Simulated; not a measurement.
## Lattice dynamics of ScAs (model cell, started as CsCl type)

Task: relax ScAs (model cell, started as CsCl type), then find its harmonic phonons.

Program: an electronic-structure code. Level of theory: DFT PBE, scalar-relativistic, plane waves, PAW; PAW set soft_1. Results are calculated unless marked as measured.

The structure was built from a prototype and need not be the compound's stable phase.

## 1. Set-up

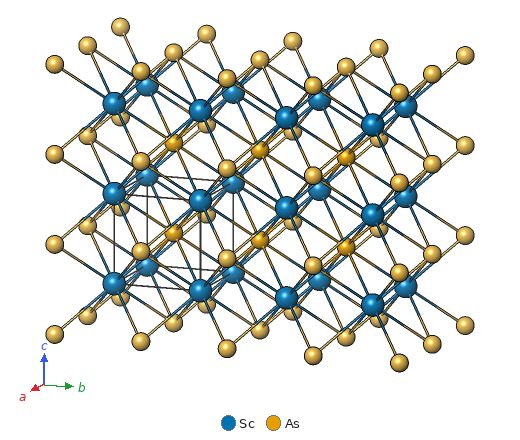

The cell as given, slightly off an axis (scandium blue, arsenic orange). 1×3×2 cells are drawn. Some periodic images of atoms are drawn too.

## 2. Bringing the structure to rest

The cell and atoms are relaxed, since residual forces and stress would shift the frequencies.

Contents of input.yaml:

```yaml
crystal:
  lattice:
    - [3.35648, 0.0, 0.0]
    - [0.0, 3.35648, 0.0]
    - [0.0, 0.0, 3.35648]
  atoms:
    - { symbol: Sc, position: [0.0, 0.0, 0.0] }
    - { symbol: As, position: [0.5, 0.5, 0.5] }
kpoints:
  mp_grid: { grid: [12, 12, 12] }
hamiltonian:
  xc: pbe
  pseudopotentials: { kind: paw, paw: { folder: soft_1 } }
scf:
  occupations: { method: gaussian, width: 0.1 }
output:
  forces: true
  stress: true
  eigenvalues: true
  write_density: true
  write_potential: true
  elf: true
  volumetric_format: npy
relax:
  adjacent_minimum: "off"
  f_tol: 0.005
  max_steps: 80
  cell: { stress_tol: 0.05 }
```

The run is started by

```
$ dft run input.yaml --threads 4 --pin off --max-ram 10240MiB --backend cpu --events-out ev --progress --plain --runs-dir out
```

Numbers of over 12 decimals in the logs are rounded to 6 here.

Output:

```text
Engine: dft, aarch64-unknown-linux-gnu
Pseudopotentials: kind: paw
Pseudopotential: Sc, paw, valence charge 11, recommended cutoff 420 eV (normal), soft_1/Sc.paw
Pseudopotential: As, paw, valence charge 15, recommended cutoff 420 eV (normal), soft_1/As.paw
Functional definition: PBE
  parameter kappa = 0.804
  parameter beta = 0.066725
  exchange = pbe_x(kappa = kappa, mu = beta*pi^2/3)
  correlation = pbe_c(beta = beta)
Crystal: 2 atoms, lattice volume = 37.814 Å³
Basis set: ecut = 420 eV, 739 PW (Γ), exchange–correlation on 48×48×48 points (8 copies of the dense FFT grid, shifted against one another)
Bands: 17, of which v1, the nominal top of the filled ones, is band 13 counted from 1 (12 counted from 0)
Symmetry: 48 space group operations
Space group: Pm-3m (ITA 221), of the structure as read, at distance tolerance 3.4e-5 Å
k-points: 84 of 1728
Non-local potential: Sc, projectors of the file, l = 0: 3, l = 1: 2, l = 2: 3, l = 3: 1
Non-local potential: As, projectors of the file, l = 0: 2, l = 1: 2, l = 2: 3, l = 3: 1
PAW form: soft (Blöchl's): semilocal exchange-correlation on the pseudo side does not see the compensation charge
PAW one-centre angular grid: Sc, 590 points (default); XC on 64 Gauss nodes
PAW one-centre angular grid: As, 590 points (default); XC on 64 Gauss nodes
Initial density: superposition of atomic densities (chi_scale 0.1, normalization cell, long waves kept (reshape's long-wave potential 0.00 eV rms))
Initial wavefunctions: pseudopotential atomic-orbital guess
Functional: x = pbe(κ = 0.804, μ = 0.219515), c = pbe(β = 0.066725)
SCF iter   1: F=—  HF=-6994.054413 eV  |F-HF|=—  |Δ(HF+E_count)|=         —  Δρ=4.79e-2  dr2=1.45e0  ethr=3.10e-3  ⟨swp⟩=5.0  Hψ=5957  notcnv=0
preconditioner: auto → none  [metal: Δε(μ)=0.013 eV  Ē_g=6.079 eV  σ=0.100 eV  W_gap=0.08  n_scr=6 (ndim 8)  ℏωp=17.1 eV  f_vac=0.000  D(μ)=3.21/eV (n_scr^D=32)  sad-step TF]
SCF iter   2: F=—  HF=-6993.859506 eV  |F-HF|=—  |Δ(HF+E_count)|=   1.95e-1  Δρ=2.99e-2  dr2=5.86e-1  ethr=3.10e-3  ⟨swp⟩=2.0  Hψ=2383  notcnv=0  defer=2
SCF iter   3: F=—  HF=-6993.738126 eV  |F-HF|=—  |Δ(HF+E_count)|=   1.21e-1  Δρ=3.09e-3  dr2=4.34e-3  ethr=2.26e-3  ⟨swp⟩=2.4  Hψ=2276  notcnv=0  defer=2
SCF iter   4: F=—  HF=-6993.733213 eV  |F-HF|=—  |Δ(HF+E_count)|=   4.91e-3  Δρ=1.44e-3  dr2=5.60e-4  ethr=1.67e-5  ⟨swp⟩=2.0  Hψ=2726  notcnv=0  defer=2
SCF iter   5: F=—  HF=-6993.733686 eV  |F-HF|=—  |Δ(HF+E_count)|=   4.73e-4  Δρ=5.23e-4  dr2=9.01e-5  ethr=2.15e-6  ⟨swp⟩=2.6  Hψ=2544  notcnv=0  defer=2
SCF iter   6: F=—  HF=-6993.733608 eV  |F-HF|=—  |Δ(HF+E_count)|=   7.77e-5  Δρ=1.03e-4  dr2=3.12e-6  ethr=3.47e-7  ⟨swp⟩=2.0  Hψ=2521  notcnv=0  defer=2
SCF iter   7: F=-6993.733608 eV  HF=-6993.733608 eV  |F-HF|=7.11e-9  |Δ(HF+E_count)|=   4.54e-7  Δρ=9.91e-6  dr2=2.58e-8  ethr=3.85e-10  ⟨swp⟩=5.3  Hψ=8435  notcnv=0
SCF 1 converged in 7 iterations: F = -6993.733608 eV  dr2 = 2.58e-8
  greatest PAW one-centre occupation: 0.999 electrons in one spin orbital (limit 2), on the As atom at site 1 (counted from 0), in its partial waves of l = 2
relax step   1: F+E_penalty+E_count = -6993.73360755 eV  Δ(F+E_penalty+E_count) = +0.000e0 eV  max|allowed force component| = 6.048e-30 eV/Å  Δτ_max = 0.0000 Å  P = +2.727 GPa  Ω = 37.814 Å³  (7 SCF iters, dr2 threshold 1.00e-7 eV, accepted)
Crystal: 2 atoms, lattice volume = 40.088 Å³
Basis set: ecut = 420 eV, 751 PW (Γ), exchange–correlation on 48×48×48 points (8 copies of the dense FFT grid, shifted against one another)
Initial density: handed on by an earlier stage of this run
Initial wavefunctions: those handed on with the density
iter 1 solved again at ethr=6.25e-5 eV; its pass at ethr=3.10e-3 eV (dr2=1.63e-2 eV) is discarded
SCF iter   1: F=—  HF=-6993.738207 eV  |F-HF|=—  |Δ(HF+E_count)|=         —  Δρ=4.24e-3  dr2=1.63e-2  ethr=6.25e-5  ⟨swp⟩=1.1  Hψ=8176  notcnv=0
preconditioner: auto → none  [metal: Δε(μ)=0.015 eV  Ē_g=6.398 eV  σ=0.100 eV  W_gap=0.08  n_scr=6 (ndim 8)  ℏωp=16.6 eV  f_vac=0.000  D(μ)=1.50/eV (n_scr^D=18)]
SCF iter   2: F=—  HF=-6993.734806 eV  |F-HF|=—  |Δ(HF+E_count)|=   3.40e-3  Δρ=8.25e-4  dr2=4.27e-4  ethr=6.25e-5  ⟨swp⟩=2.0  Hψ=1659  notcnv=0
SCF iter   3: F=—  HF=-6993.734715 eV  |F-HF|=—  |Δ(HF+E_count)|=   9.02e-5  Δρ=3.26e-4  dr2=2.40e-5  ethr=1.64e-6  ⟨swp⟩=2.0  Hψ=2441  notcnv=0
SCF iter   4: F=—  HF=-6993.734672 eV  |F-HF|=—  |Δ(HF+E_count)|=   4.35e-5  Δρ=1.55e-4  dr2=7.31e-6  ethr=9.21e-8  ⟨swp⟩=2.0  Hψ=2394  notcnv=0
SCF iter   5: F=—  HF=-6993.734675 eV  |F-HF|=—  |Δ(HF+E_count)|=   3.25e-6  Δρ=6.80e-5  dr2=1.11e-6  ethr=2.81e-8  ⟨swp⟩=1.5  Hψ=1489  notcnv=0
SCF iter   6: F=-6993.734676 eV  HF=-6993.734676 eV  |F-HF|=1.42e-9  |Δ(HF+E_count)|=   4.33e-7  Δρ=1.31e-5  dr2=3.81e-8  ethr=7.69e-10  ⟨swp⟩=8.8  Hψ=10489  notcnv=0
SCF 2 converged in 6 iterations: F = -6993.734676 eV  dr2 = 3.81e-8
  Residual-converged pass: ⟨swp⟩=1.0  Hψ=1768  notcnv=0  max |occ|·‖R‖ = 7.1e-9 eV (tolerance 1.0e-8 eV)  dr2=3.81e-8  dr2_onsite=2.46e-8  max |Δocc| = 1.7e-10
relax step   2: F+E_penalty+E_count = -6993.73467553 eV  Δ(F+E_penalty+E_count) = -1.068e-3 eV  max|allowed force component| = 6.574e-31 eV/Å  Δτ_max = 0.0000 Å  P = -2.297 GPa  Ω = 40.088 Å³  energy of the carried Pulay correction = -2.438e-4 eV  (6 SCF iters, dr2 threshold 2.00e-7 eV, accepted)
Crystal: 2 atoms, lattice volume = 39.015 Å³
iter 1 solved again at ethr=1.22e-5 eV; its pass at ethr=3.10e-3 eV (dr2=3.17e-3 eV) is discarded
SCF iter   1: F=—  HF=-6993.743728 eV  |F-HF|=—  |Δ(HF+E_count)|=         —  Δρ=1.91e-3  dr2=3.17e-3  ethr=1.22e-5  ⟨swp⟩=1.0  Hψ=7975  notcnv=0
preconditioner: auto → none  [metal: Δε(μ)=0.019 eV  Ē_g=6.424 eV  σ=0.100 eV  W_gap=0.11  n_scr=6 (ndim 8)  ℏωp=16.8 eV  f_vac=0.000  D(μ)=1.86/eV (n_scr^D=18)]
SCF iter   2: F=—  HF=-6993.743083 eV  |F-HF|=—  |Δ(HF+E_count)|=   6.45e-4  Δρ=4.36e-4  dr2=1.33e-4  ethr=1.22e-5  ⟨swp⟩=2.0  Hψ=1603  notcnv=0
SCF iter   3: F=—  HF=-6993.743014 eV  |F-HF|=—  |Δ(HF+E_count)|=   6.89e-5  Δρ=1.36e-4  dr2=4.13e-6  ethr=5.11e-7  ⟨swp⟩=2.0  Hψ=2428  notcnv=0
SCF iter   4: F=—  HF=-6993.743016 eV  |F-HF|=—  |Δ(HF+E_count)|=   1.50e-6  Δρ=5.73e-5  dr2=9.99e-7  ethr=1.59e-8  ⟨swp⟩=2.0  Hψ=2311  notcnv=0
iter 5 did not close the SCF: its close was put off for the readings that it lacked (scf_convergence_deferred on its scf_iter line)
SCF iter   5: F=-6993.743016 eV  HF=-6993.743016 eV  |F-HF|=1.13e-9  |Δ(HF+E_count)|=   4.96e-7  Δρ=4.74e-6  dr2=3.20e-9  ethr=3.84e-9  ⟨swp⟩=2.0  Hψ=1770  notcnv=0
SCF iter   6: F=-6993.743016 eV  HF=-6993.743016 eV  |F-HF|=7.28e-12  |Δ(HF+E_count)|=   1.63e-9  Δρ=1.11e-6  dr2=1.91e-10  ethr=1.23e-11  ⟨swp⟩=4.2  Hψ=7544  notcnv=0
the search or the solves at the SCF's close seem to have found levels that the self-consistency loop had missed (the run counts 1). By its estimate they hold under 1e-12 electrons; where the run keeps them, the occupations were computed again with them
SCF 3 converged in 6 iterations: F = -6993.743016 eV  dr2 = 1.91e-10
relax step   3: F+E_penalty+E_count = -6993.74301625 eV  Δ(F+E_penalty+E_count) = -8.341e-3 eV  max|allowed force component| = 1.479e-31 eV/Å  Δτ_max = 0.0000 Å  P = -0.110 GPa  Ω = 39.015 Å³  energy of the carried Pulay correction = -1.306e-4 eV  (6 SCF iters, dr2 threshold 2.00e-7 eV, accepted)
[...]
relax step   4: F+E_penalty+E_count = -6993.74303860 eV  Δ(F+E_penalty+E_count) = -2.235e-5 eV  max|allowed force component| = 4.602e-31 eV/Å  Δτ_max = 0.0000 Å  P = -0.002 GPa  Ω = 38.966 Å³  energy of the carried Pulay correction = -1.253e-4 eV  (6 SCF iters, accepted)
Initial wavefunctions: pseudopotential atomic-orbital guess (no wavefunctions were taken with the density)
iter 1 solved again at ethr=2.22e-8 eV; its pass at ethr=3.10e-3 eV (dr2=5.77e-6 eV) is discarded
SCF iter   1: F=—  HF=-6993.743204 eV  |F-HF|=—  |Δ(HF+E_count)|=         —  Δρ=7.58e-5  dr2=7.49e-8  ethr=2.22e-8  ⟨swp⟩=2.9  Hψ=9642  notcnv=0
preconditioner: auto → none  [metal: Δε(μ)=0.032 eV  Ē_g=6.453 eV  σ=0.100 eV  W_gap=0.18  n_scr=6 (ndim 8)  ℏωp=16.8 eV  f_vac=0.000  D(μ)=1.76/eV (n_scr^D=18)]
SCF iter   2: F=—  HF=-6993.743168 eV  |F-HF|=—  |Δ(HF+E_count)|=   3.57e-5  Δρ=3.81e-5  dr2=2.12e-8  ethr=2.88e-10  ⟨swp⟩=2.1  Hψ=2468  notcnv=0
SCF iter   3: F=—  HF=-6993.743171 eV  |F-HF|=—  |Δ(HF+E_count)|=   2.56e-6  Δρ=6.21e-6  dr2=8.71e-10  ethr=8.15e-11  ⟨swp⟩=2.0  Hψ=1770  notcnv=0
SCF iter   4: F=—  HF=-6993.743171 eV  |F-HF|=—  |Δ(HF+E_count)|=   6.77e-8  Δρ=4.38e-7  dr2=1.92e-11  ethr=3.35e-12  ⟨swp⟩=2.0  Hψ=2442  notcnv=0
iter 5 did not close the SCF: its close was put off for the readings that it lacked (scf_convergence_deferred on its scf_iter line)
SCF iter   5: F=-6993.743171 eV  HF=-6993.743171 eV  |F-HF|=6.37e-12  |Δ(HF+E_count)|=  1.82e-10  Δρ=1.23e-7  dr2=1.47e-12  ethr=1.00e-12  ⟨swp⟩=1.0  Hψ=1428  notcnv=0
iter 6 did not close the SCF: its close was put off for the readings that it lacked (scf_convergence_deferred on its scf_iter line)
SCF iter   6: F=-6993.743171 eV  HF=-6993.743171 eV  |F-HF|=9.09e-13  |Δ(HF+E_count)|=  8.19e-12  Δρ=1.47e-8  dr2=4.63e-14  ethr=1.00e-12  ⟨swp⟩=1.0  Hψ=1428  notcnv=0
iter 7 did not close the SCF: its close was put off for the readings that it lacked (scf_convergence_deferred on its scf_iter line)
SCF iter   7: F=-6993.743171 eV  HF=-6993.743171 eV  |F-HF|=0.00e0  |Δ(HF+E_count)|=    0.00e0  Δρ=3.09e-9  dr2=1.31e-15  ethr=1.00e-12  ⟨swp⟩=1.0  Hψ=1428  notcnv=0
iter 8 did not close the SCF: its close was put off for the readings that it lacked (scf_convergence_deferred on its scf_iter line)
SCF iter   8: F=-6993.743171 eV  HF=-6993.743171 eV  |F-HF|=0.00e0  |Δ(HF+E_count)|=  9.09e-13  Δρ=2.62e-10  dr2=2.90e-17  ethr=1.00e-12  ⟨swp⟩=1.0  Hψ=1428  notcnv=0
SCF iter   9: F=-6993.743171 eV  HF=-6993.743171 eV  |F-HF|=0.00e0  |Δ(HF+E_count)|=    0.00e0  Δρ=5.83e-11  dr2=6.23e-19  ethr=1.00e-12  ⟨swp⟩=1.9  Hψ=3564  notcnv=0
SCF 5 converged in 9 iterations: F = -6993.743171 eV  dr2 = 6.23e-19
relax step   5: F+E_penalty+E_count = -6993.74317100 eV  Δ(F+E_penalty+E_count) = -1.324e-4 eV  max|allowed force component| = 4.109e-31 eV/Å  Δτ_max = 0.0000 Å  P = +0.000 GPa  Ω = 38.966 Å³  stress off target by 1.06e-4 GPa  SCF on the basis re-selected at this cell (its energy is not comparable with the rows above)  (9 SCF iters)
basis re-selected at this cell: Δ(F+E_penalty+E_count) = -1.324e-4 eV, ΔP = +0.002 GPa vs the last step (what re-selecting the basis moved, of the pressure what is left beyond the Pulay correction that the steps carried, after the strain that the cell walked since its last selection, with what the two solves' SCF thresholds leave and, on support functions, any second-order correction that the steps lacked; it is no m [...]
SCF converged after 9 iterations
Free energy (F): -6993.743171 eV
Harris-Foulkes:  -6993.743171 eV  (|F-HF|=0.00e0)
Internal energy: -6993.734368 eV  (E = F + TS)
E sigma→0 (E₀):  -6993.738770 eV
Entropy (-TS):   -0.008803 eV (-4.401 meV/atom)
Fermi energy:    11.935512 eV
--- Per-component energies (eV) ---
  E_band       = -347.848592
  E_kinetic    = 306.369471
  E_local      = -2544.632956  (includes V_loc(G=0)·N_el)
  E_nonlocal   = -250.645011
  E_hartree    = 1303.694746
  E_xc         = -157.451501
  E_vxc        = -180.913340  (∫ρ·V_xc dr)
  E_paw        = -3004.216904  (= ΣΔE_a)
  E_vpaw       = -285.416296  (= ΣTr[D̂ρ^β])
  E_aug_tail   = 0.000047  (compensation charges beyond the density's cutoff)
  E_ewald      = -2646.852261
  E_smearing   = -0.008803  (= −TS)
  E_closure    = -0.000000  (closes the sum)
  Σ components = -6993.743171   (vs F -6993.743171, Δ=0.00e0)
--- Forces (eV/Å), atoms counted from 1 ---
  atom   1  Sc     0.00000000    -0.00000000    -0.00000000
  atom   2  As    -0.00000000     0.00000000    -0.00000000
  max |Σ_I F_I| component: 8.55e-31 eV/Å
--- Stress (GPa, compression-positive) ---
        0.000106      -0.000000       0.000000
       -0.000000       0.000106       0.000000
        0.000000       0.000000       0.000106
  P = ⅓ Tr σ = 0.0001 GPa (0.001 kbar)
--- Band table (eV; the first three rows and the last of 84) ---
  k-point 0: bands = [... 9 lower, -0.4403, 11.2688, 11.2688, 12.3115, 12.3115, 12.3115, 14.3167, 14.3167]
  k-point 1: bands = [... 9 lower, -0.3654, 10.7002, 11.3117, 12.1920, 12.1920, 12.4654, 14.3278, 14.4924]
  k-point 2: bands = [... 9 lower, -0.1480, 9.5306, 11.4339, 11.9254, 11.9254, 12.8501, 14.3583, 14.9314]
  k-point 83: bands = [... 9 lower, 3.2460, 7.7580, 7.7580, 7.7580, 15.0181, 15.0181, 15.0181, 15.2711]
--- Relaxed structure (4 steps of the walk, 4 accepted, 1 SCFs on fresh bases) ---
  F+E_penalty+E_count = -6993.74317100 eV   max|allowed force component| = 4.109e-31 eV/Å   (the final SCF, on the basis selected at the relaxed cell)
  cell:  # Å, volume = 38.9664 Å³
    - [3.390236, 0, 0]
    - [0, 3.390236, 0]
    - [0, 0, 3.390236]
  atoms:
    - { symbol: Sc, position: [0, 0, 0] }
    - { symbol: As, position: [0.5, 0.5, 0.5] }
```

Run time: 3.9 s. Hardware: 4 threads of Arm Neoverse V2, shared host; peak memory 0.38 GiB; 14 s of CPU time.

The steps of the relaxation:

```tsv
step	energy less that of the first step (eV)	largest force component (eV/Å)	pressure (GPa)	volume (Å³)
1	0.0000	0.0000	2.73	37.81
2	-0.0011	0.0000	-2.30	40.09
3	-0.0094	0.0000	-0.11	39.02
4	-0.0094	0.0000	0.00	38.97
5*	-0.0096	0.0000	0.00	38.97
```

Relaxation steps marked * repeat the geometry before them on a plane-wave basis chosen anew for their cell, so energy and pressure can jump there.

The run keeps the 48 symmetry operations that it works with, so distortions that break them were not tested.

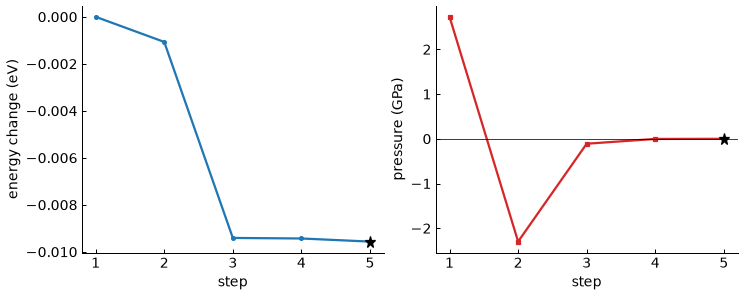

Energy and pressure along the relaxation. Stars mark steps on a basis chosen anew.

```tsv
conventional cell, symmetrised	before	after	change
a (Å)	3.356	3.390	+1.0 %
b (Å)	3.356	3.390	+1.0 %
c (Å)	3.356	3.390	+1.0 %
volume (Å³/atom)	18.91	19.48	+3.0 %
```

The relaxed structure:

```xyz
2
Lattice="3.3902 0.0000 0.0000 0.0000 3.3902 0.0000 0.0000 0.0000 3.3902" Properties=species:S:1:pos:R:3 pbc="T T T"
Sc    0.0000    0.0000    0.0000
As    1.6951    1.6951    1.6951
```

This step gave:

| Property | Result |
| --- | --- |
| pressure | 1.06e-4 GPa |
| volume per atom | 19.48 Å³ |
| gap on the k-mesh | 0 eV |

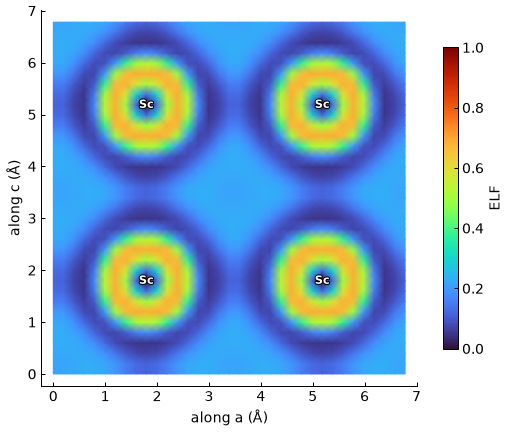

ELF in the ac plane at fractional y = 0.000, with atoms of Sc within 0.2 Å of it. It is the smooth field of the valence electrons, not physical close to the nuclei. The map starts off the cell's origin, so that atoms lie inside it.

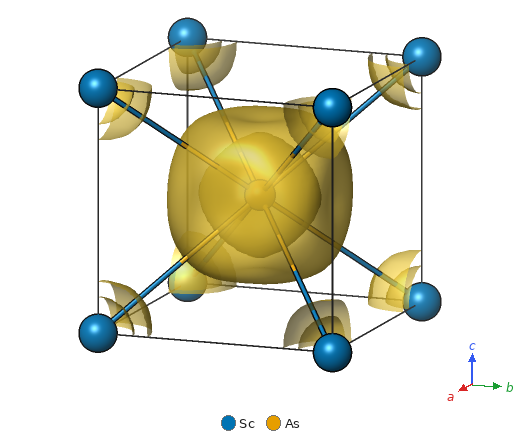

Surface of ELF = 0.63.

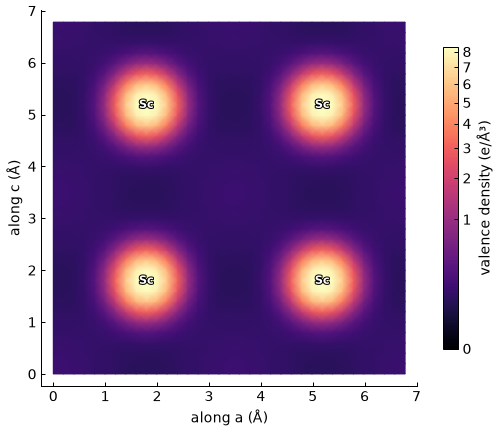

Valence density in the ac plane at fractional y = 0.000, with atoms of Sc within 0.2 Å of it. It is the smooth field of the valence electrons, not physical close to the nuclei. The map starts off the cell's origin, so that atoms lie inside it. The colour scale is stretched toward low values.

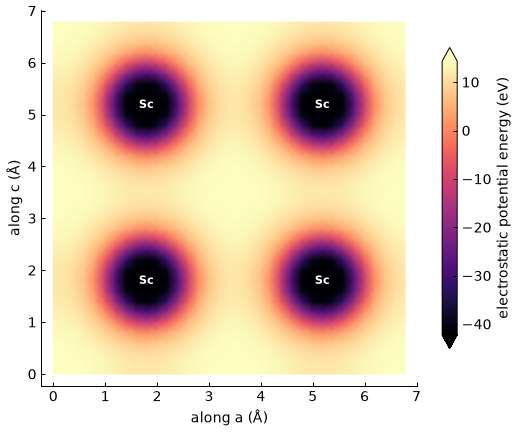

Electrostatic potential energy in the ac plane at fractional y = 0.000, with atoms of Sc within 0.2 Å of it. With pseudopotentials it is smooth inside the atoms' cores, unlike the true potential. The map starts off the cell's origin, so that atoms lie inside it.

In this step the volume went from 18.91 to 19.48 Å³/atom.

## 3. Relaxing to small forces for the phonons

Phonons need a cell at rest on their own settings, so the relaxation is repeated with tight tolerances on forces and stress on the k mesh and occupations of the first response run.

input.yaml, the sections that differ from step 2:

```yaml
crystal:
  lattice:
    - [3.3902362257, 0.0, 0.0]
    - [0.0, 3.3902362257, 0.0]
    - [0.0, 0.0, 3.3902362257]
  atoms:
    - { symbol: Sc, position: [0.0, 0.0, 0.0] }
    - { symbol: As, position: [0.5, 0.5, 0.5] }
scf:
  occupations: { method: methfessel_paxton, width: 0.2 }
output:
  forces: true
  stress: true
  eigenvalues: true
relax:
  adjacent_minimum: "off"
  f_tol: 0.001
  max_steps: 60
  cell: { stress_tol: 0.01 }
# kpoints, hamiltonian: as in step 2
```

Output:

```text
[...]
Crystal: 2 atoms, lattice volume = 38.966 Å³
Basis set: ecut = 420 eV, 751 PW (Γ), exchange–correlation on 48×48×48 points (8 copies of the dense FFT grid, shifted against one another)
Bands: 17, of which v1, the nominal top of the filled ones, is band 13 counted from 1 (12 counted from 0)
Symmetry: 48 space group operations
[...]
k-points: 84 of 1728
[...]
k-point 83: bands = [... 9 lower, 3.2478, 7.7583, 7.7583, 7.7583, 15.0178, 15.0178, 15.0178, 15.2683]
--- Relaxed structure (1 steps of the walk, 1 accepted, 1 SCFs on fresh bases) ---
[...]
cell:  # Å, volume = 38.9664 Å³
    - [3.3902362257, 0.0, 0.0]
    - [0.0, 3.3902362257, 0.0]
    - [0.0, 0.0, 3.3902362257]
  atoms:
    - { symbol: Sc, position: [0.0, 0.0, 0.0] }
    - { symbol: As, position: [0.500000, 0.500000, 0.500000] }
[key lines of the parts left out:]
SCF converged after 6 iterations
Free energy (F): -6993.738272 eV
Fermi energy:    11.942920 eV
P = ⅓ Tr σ = -0.0099 GPa (-0.099 kbar)
```

It took 1.6 s on 4 threads; peak memory 0.37 GiB; 5.7 s of CPU time.

Little changed from the start: no atom moved by 0.005 Å and no cell edge by 0.1 %.

Numbers from this step:

- pressure: -0.009910 GPa

The forces vanish by symmetry and the pressure is -0.010 GPa, within the tolerances set. The cell now holds 19.48 Å³/atom.

(Continued in part 2 of 2.)

[Logs are printed without paths, hosts, clocks, repeated set-up lines and the standing remarks that a program may print on its own settings, such as how far it seeks lower states.]

[Hosts, paths, dates, database ids (printed as entryN), source tags and the programs' standing remarks are cut or masked in the printed files.]
